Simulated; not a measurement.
# SiHCl₂F: nudged elastic band

- system: SiHCl₂F
- method: RKS PBE0-D4/cc-pVDZ

It belongs to a series of runs on one base structure; here: band between the two ends. Figures and captions count atoms from 1; the log counts them from 0 in places.

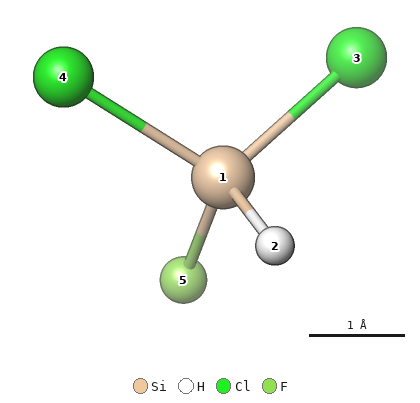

Figure 1. The input geometry (ball-and-stick view, seen at a tilt; atoms are numbered from 1 in the order of the input).

**Summary**

| quantity | value |
| --- | --- |
| outcome | converged |
| highest image above the start | 2.859 eV |
| highest image above the end | 0.680 eV |
| hardware | 1 thread of Arm Neoverse V1, 24 GiB of memory available, shared host |
| wall time | 4.1 min |
| peak memory | 0.15 GiB |

**Remarks**

Whether the highest image is a saddle point, and of what order, was not checked.

**The input**
```yaml
crystal:
  periodic: [false, false, false]
  atoms:
    - { symbol: Si, position_ang: [0.187217, 0.032639, 0.261044] }
    - { symbol: H, position_ang: [-0.080991, -0.001632, 1.715055] }
    - { symbol: Cl, position_ang: [2.203441, 0.037045, -0.107367] }
    - { symbol: Cl, position_ang: [-0.687633, 1.672478, -0.602627] }
    - { symbol: F, position_ang: [-0.447033, -1.299829, -0.434506] }
basis:
  gaussian: { orbitals: cc-pVDZ }
hamiltonian:
  xc: pbe0
  dispersion: d4
neb:
  order_check: false
  images: 7
  f_tol: 0.05
  max_iterations: 60
  final_atoms:
    - { symbol: Si, position_ang: [-1.07430152, 0.20527546, 0.07288317] }
    - { symbol: H, position_ang: [1.76752927, -0.49227965, 1.99456983] }
    - { symbol: Cl, position_ang: [1.84767907, 0.26086599, 0.9446045] }
    - { symbol: Cl, position_ang: [-0.59157628, 1.64927411, -1.40199883] }
    - { symbol: F, position_ang: [-0.77432955, -1.18243493, -0.77845967] }
  initial_path:
    images:
      - { positions_ang: [[0.187217, 0.032639, 0.261044], [-0.080991, -0.001632, 1.715055], [2.203441, 0.037045, -0.107367], [-0.687633, 1.672478, -0.602627], [-0.447033, -1.299829, -0.434506]] }
      - { positions_ang: [[0.14046023, 0.02449666, 0.19570683], [0.1043715, -0.00113664, 1.66695736], [2.21857663, 0.02751489, 0.05732812], [-0.76594961, 1.68897496, -0.62993457], [-0.52245776, -1.29914887, -0.45845874]] }
      - { positions_ang: [[0.09370347, 0.01635433, 0.13036966], [0.28973401, -0.00064128, 1.61885971], [2.23371227, 0.01798478, 0.22202323], [-0.84426623, 1.70547192, -0.65724213], [-0.59788251, -1.29846874, -0.48241147]] }
      - { positions_ang: [[0.0469467, 0.00821199, 0.06503249], [0.47509651, -0.00014592, 1.57076207], [2.2488479, 0.00845467, 0.38671835], [-0.92258284, 1.72196888, -0.6845497], [-0.67330727, -1.29778861, -0.50636421]] }
      - { positions_ang: [[0.00018993, 6.965e-05, -0.00030468], [0.66045902, 0.00034943, 1.52266443], [2.26398354, -0.00107544, 0.55141346], [-1.00089945, 1.73846584, -0.71185726], [-0.74873203, -1.29710849, -0.53031695]] }
      - { positions_ang: [[-0.26843293, 0.0513711, 0.01799228], [0.93722658, -0.12280784, 1.64064078], [2.15990742, 0.06440992, 0.64971122], [-0.89856866, 1.71616791, -0.88439265], [-0.75513141, -1.2684401, -0.59235263]] }
      - { positions_ang: [[-0.5370558, 0.10267256, 0.03628924], [1.21399414, -0.24596511, 1.75861713], [2.05583131, 0.12989528, 0.74800898], [-0.79623787, 1.69386998, -1.05692805], [-0.76153079, -1.23977171, -0.65438831]] }
      - { positions_ang: [[-0.80567866, 0.15397401, 0.05458621], [1.49076171, -0.36912238, 1.87659348], [1.95175519, 0.19538064, 0.84630674], [-0.69390707, 1.67157205, -1.22946344], [-0.76793017, -1.21110332, -0.71642399]] }
      - { positions_ang: [[-1.07430152, 0.20527546, 0.07288317], [1.76752927, -0.49227965, 1.99456983], [1.84767907, 0.26086599, 0.9446045], [-0.59157628, 1.64927411, -1.40199883], [-0.77432955, -1.18243493, -0.77845967]] }
```

Run as:
```bash
dft run input.yaml --threads 1 --pin off --max-ram 2048MiB --backend cpu --events-out ev --progress --plain --runs-dir out
```

**The program's output**
```
Engine: dft, aarch64-unknown-linux-gnu
Functional definition: PBE0
  parameter a = 0.25
  parameter kappa = 0.804
  parameter beta = 0.06672455060314922
  exchange = (1 - a)*pbe_x(kappa = kappa, mu = beta*pi^2/3) + a*exact_x
  correlation = pbe_c(beta = beta)
804 factors; integrals over basis functions are off by at most 4.5e-4 eV
mean field evaluation 1: about -35644.9816 eV, gradient 2.9e1 eV
mean field evaluation 2: about -35643.2203 eV, gradient 4.5e1 eV
mean field evaluation 4: about -35646.3926 eV, gradient 9.2e-1 eV
mean field evaluation 8: about -35646.4157 eV, gradient 7.4e-3 eV
mean field -35646.41572250 eV, -1309.9816157933 hartree, gradient 3.9e-5 eV, S^2 0.000000; 0 other end points of the search recorded, 0 dependent functions left out
the calculation of the forces begins
reference -35646.41574328 eV, -1309.9816165573 hartree; 29, 29 occupied and 44, 44 virtual orbitals, 804 factors
807 factors; integrals over basis functions are off by at most 6.6e-4 eV
mean field evaluation 16: about -35644.1670 eV, gradient 4.7e0 eV
mean field -35644.24305578 eV, -1309.9017717642 hartree, gradient 3.9e-5 eV, S^2 0.000000; 0 other end points of the search recorded, 0 dependent functions left out
[... from here on the field's lines of each further geometry are left out, up to the last ...]
NEB iter   1: max|band force component| = 6.330e0 eV/Å  barrier→ = 4.1198 eV  barrier← = 1.9409 eV  Δτ_max = 0.1943 Å  (225 SCF iters)
NEB iter   2: max|band force component| = 2.763e0 eV/Å  barrier→ = 3.2426 eV  barrier← = 1.0637 eV  Δτ_max = 0.1911 Å  (220 SCF iters)
NEB iter   3: max|band force component| = 1.824e0 eV/Å  barrier→ = 2.9348 eV  barrier← = 0.7559 eV  Δτ_max = 0.2000 Å  (208 SCF iters)
NEB iter   4: max|band force component| = 2.749e0 eV/Å  barrier→ = 2.8977 eV  barrier← = 0.7188 eV  Δτ_max = 0.0997 Å  (215 SCF iters)
NEB iter   5: max|band force component| = 1.358e0 eV/Å  barrier→ = 2.7902 eV  barrier← = 0.6112 eV  Δτ_max = 0.1829 Å  (197 SCF iters)
NEB iter   6: max|band force component| = 4.334e0 eV/Å  barrier→ = 2.8925 eV  barrier← = 0.7136 eV  Δτ_max = 0.0971 Å  (201 SCF iters)
NEB iter   7: max|band force component| = 4.711e-1 eV/Å  barrier→ = 2.8676 eV  barrier← = 0.6886 eV  CI = image 3  Δτ_max = 0.0854 Å  (199 SCF iters)
NEB iter   8: max|band force component| = 2.406e-1 eV/Å  barrier→ = 2.8655 eV  barrier← = 0.6866 eV  CI = image 3  Δτ_max = 0.1465 Å  (197 SCF iters)
NEB iter   9: max|band force component| = 2.956e-1 eV/Å  barrier→ = 2.8603 eV  barrier← = 0.6814 eV  CI = image 3  Δτ_max = 0.0328 Å  (200 SCF iters)
NEB iter  10: max|band force component| = 7.161e-2 eV/Å  barrier→ = 2.8596 eV  barrier← = 0.6807 eV  CI = image 3  Δτ_max = 0.0231 Å  (204 SCF iters)
the calculation of the forces begins
reference -35644.23883206 eV, -1309.9016165455 hartree; 29, 29 occupied and 44, 44 virtual orbitals, 806 factors
806 factors; integrals over basis functions are off by at most 9.5e-4 eV
mean field -35643.55536389 eV, -1309.8764995532 hartree, gradient 2.0e-5 eV, S^2 0.000000; 1 other end points of the search recorded, 0 dependent functions left out
the calculation of the forces begins
reference -35643.55538486 eV, -1309.8765003240 hartree; 29, 29 occupied and 44, 44 virtual orbitals, 806 factors
NEB iter  11: max|band force component| = 1.884e-2 eV/Å  barrier→ = 2.8594 eV  barrier← = 0.6805 eV  CI = image 3  Δτ_max = 0.0000 Å  (355 SCF iters)
```

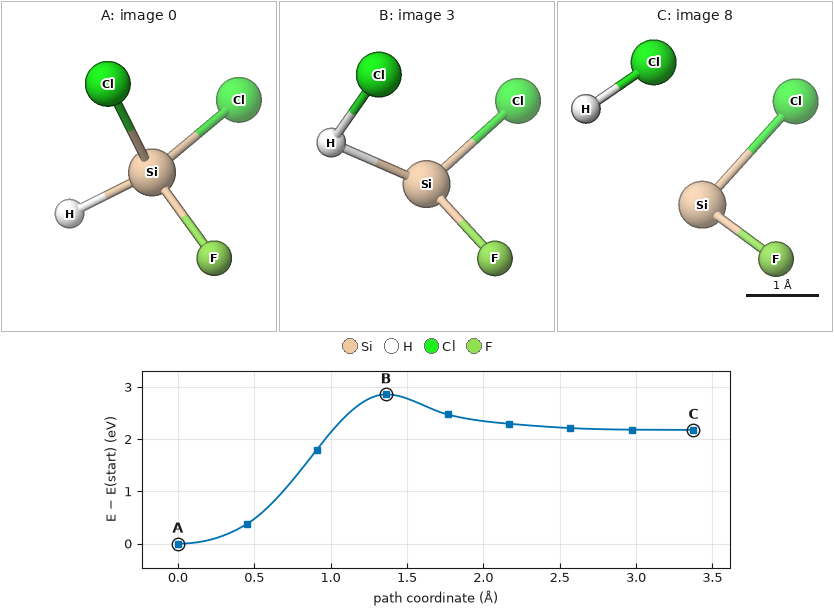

Figure 2. Images of the last band (counted from 0; ball-and-stick, seen at a tilt) above the energy along the path; the line is a cubic interpolation that uses the forces. The highest image is number 3, 2.859 eV above the start and 0.681 eV above the end (the climbing image); the end lies 2.179 eV above the start. The path is 3.38 Å long. The band converged in 11 iterations.

```
Total energy: -35643.67636729 eV, -1309.8809463463 hartree
Atom 0 at    -0.373755     0.015596     0.351448 Å, force     0.000377     0.001243     0.009222 eV/Å
Atom 1 at     0.837041    -0.037960     1.444505 Å, force    -0.006755    -0.003796     0.000385 eV/Å
Atom 2 at     2.112413     0.053668     0.472301 Å, force     0.005790     0.000333    -0.003900 eV/Å
Atom 3 at    -0.795351     1.677938    -0.798818 Å, force    -0.001526     0.002037    -0.004681 eV/Å
Atom 4 at    -0.605346    -1.268541    -0.637838 Å, force     0.002113     0.000182    -0.001026 eV/Å
Dipole moment:    -0.244076     0.049199     0.286109 e Å
this run last wrote the band of iteration 11 to [file]
```

**The last band as extended XYZ (Å, eV, eV/Å)**
```
5
Properties=species:S:1:pos:R:3:forces:R:3 image=0 energy=-35646.53578
Si    0.1872    0.0326    0.2610   -0.0085  -0.0280  -0.0211
H    -0.0810   -0.0016    1.7151   -0.0010   0.0000   0.0019
Cl    2.2034    0.0370   -0.1074   -0.0024   0.0040   0.0014
Cl   -0.6876    1.6725   -0.6026    0.0028   0.0013   0.0018
F    -0.4470   -1.2998   -0.4345    0.0091   0.0227   0.0160
5
Properties=species:S:1:pos:R:3:forces:R:3 image=1 energy=-35646.15281
Si    0.0996    0.0342    0.2357    0.8437   0.0329  -0.1419
H     0.2395   -0.0372    1.6937   -1.3276   0.0125   0.4133
Cl    2.1637    0.0530    0.1222    0.2176  -0.0049  -0.8638
Cl   -0.7605    1.6446   -0.7031    0.0949  -0.0644   0.3002
F    -0.5672   -1.2538   -0.5168    0.1713   0.0238   0.2922
5
Properties=species:S:1:pos:R:3:forces:R:3 image=2 energy=-35644.73596
Si   -0.1014    0.0288    0.2738    2.3336   0.1167  -0.6073
H     0.5608   -0.0449    1.5937   -2.2686  -0.0888   1.2321
Cl    2.1149    0.0588    0.3165    0.0387   0.0613  -1.4514
Cl   -0.7913    1.6596   -0.7629   -0.0526  -0.1425   0.4068
F    -0.6080   -1.2616   -0.5895   -0.0510   0.0533   0.4199
5
Properties=species:S:1:pos:R:3:forces:R:3 image=3 energy=-35643.67635
Si   -0.3738    0.0156    0.3514    0.0004   0.0012   0.0092
H     0.8370   -0.0380    1.4445   -0.0068  -0.0038   0.0004
Cl    2.1124    0.0537    0.4723    0.0058   0.0003  -0.0039
Cl   -0.7954    1.6779   -0.7988   -0.0015   0.0020  -0.0047
F    -0.6053   -1.2685   -0.6378    0.0021   0.0002  -0.0010
5
Properties=species:S:1:pos:R:3:forces:R:3 image=4 energy=-35644.06095
Si   -0.6368   -0.0035    0.3741   -0.5653  -0.0361   0.0356
H     1.1014   -0.0361    1.4196    0.5505   0.0104  -0.0461
Cl    2.1500    0.0478    0.5853    0.0801  -0.0123   0.2607
Cl   -0.8143    1.6859   -0.8493   -0.0289   0.0067  -0.1229
F    -0.6253   -1.2534   -0.6980   -0.0364   0.0314  -0.1273
5
Properties=species:S:1:pos:R:3:forces:R:3 image=5 energy=-35644.23883
Si   -0.8201    0.0064    0.2835   -0.1049  -0.0233  -0.0425
H     1.3054   -0.0465    1.6492    0.1779  -0.0055   0.1174
Cl    2.1740    0.0206    0.6865    0.0118   0.0006   0.0351
Cl   -0.8015    1.6874   -0.9827   -0.0350   0.0061  -0.0579
F    -0.6829   -1.2272   -0.8049   -0.0498   0.0221  -0.0520
5
Properties=species:S:1:pos:R:3:forces:R:3 image=6 energy=-35644.32201
Si   -0.9097    0.0355    0.1773   -0.0263   0.0011  -0.0357
H     1.5093   -0.0737    1.9235    0.1033  -0.0057   0.0885
Cl    2.0519   -0.0066    0.7522   -0.0415   0.0027  -0.0026
Cl   -0.7546    1.6942   -1.1259   -0.0137  -0.0066  -0.0212
F    -0.7218   -1.2087   -0.8954   -0.0218   0.0084  -0.0290
5
Properties=species:S:1:pos:R:3:forces:R:3 image=7 energy=-35644.35202
Si   -1.0155    0.1149    0.0983   -0.0068  -0.0114  -0.0211
H     1.7146   -0.2529    2.0720    0.0151  -0.0040   0.0014
Cl    1.9348    0.0740    0.8399   -0.0063   0.0054   0.0063
Cl   -0.6894    1.6901   -1.2819    0.0035  -0.0009   0.0016
F    -0.7694   -1.1854   -0.8967   -0.0055   0.0110   0.0118
5
Properties=species:S:1:pos:R:3:forces:R:3 image=8 energy=-35644.35686
Si   -1.0743    0.2053    0.0729   -0.0045  -0.0021   0.0183
H     1.7675   -0.4923    1.9946    0.0028   0.0123  -0.0292
Cl    1.8477    0.2609    0.9446   -0.0036  -0.0121   0.0296
Cl   -0.5916    1.6493   -1.4020    0.0040   0.0089  -0.0148
F    -0.7743   -1.1824   -0.7785    0.0012  -0.0070  -0.0039
```
